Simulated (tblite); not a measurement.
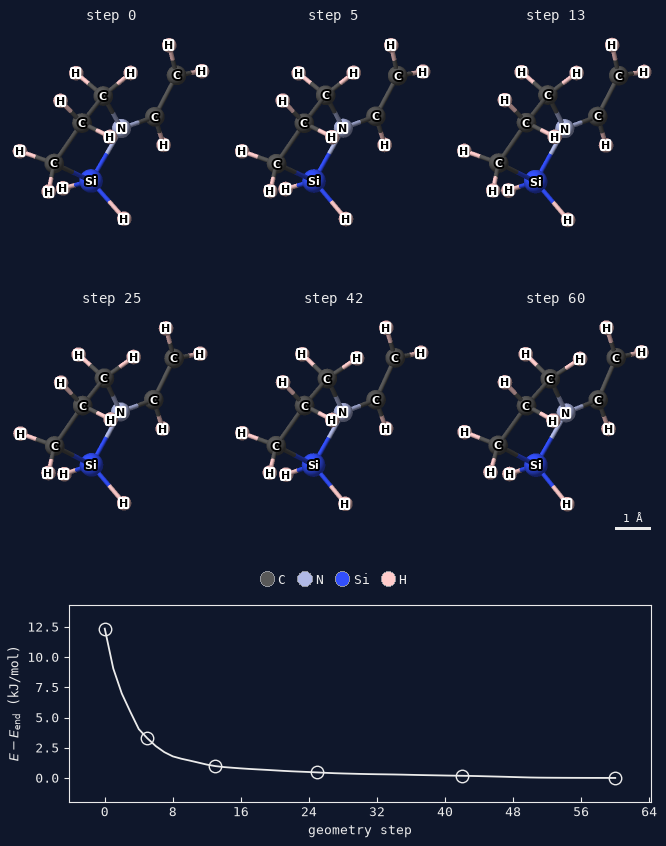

Frames of a relaxation of C5H11NSi, marked on the history of the run. Style: ball-and-stick. Shown from a free direction.

Method: GFN2-xTB geometry optimisation, gas phase (tblite). 

Describe the path.

After 60 geometry steps the energy has fallen by 12.4 kJ/mol. The atom that moves furthest after the best rigid fit is an H atom (0.19 Å). Largest moves by element: H 0.19 Å, C 0.13 Å, N 0.08 Å, Si 0.05 Å. Among the contacts that change: C–N 1.476 → 1.451 Å, C–C 1.353 → 1.329 Å, C–Si 1.883 → 1.898 Å, C–H 1.112 → 1.098 Å. Among the angles between lasting bonds that change: C–N–Si 108.7° → 114.2°, C–N–C 124.0° → 119.8°, H–Si–H 114.9° → 110.9°. Cost: 1.1 s on 1 thread of Intel(R) Xeon(R) Processor @ 2.50GHz, on a shared host. From step 0 to 5: an H atom moves most (0.05 Å), energy −9.07 kJ/mol. From step 5 to 13: an H atom moves most (0.06 Å), energy −2.31 kJ/mol. From step 13 to 25: an H atom moves most (0.06 Å), energy −0.52 kJ/mol. From step 25 to 42: H atoms move most (0.06 Å), energy −0.28 kJ/mol. From step 42 to 60: an H atom moves most (0.06 Å), energy −0.18 kJ/mol.
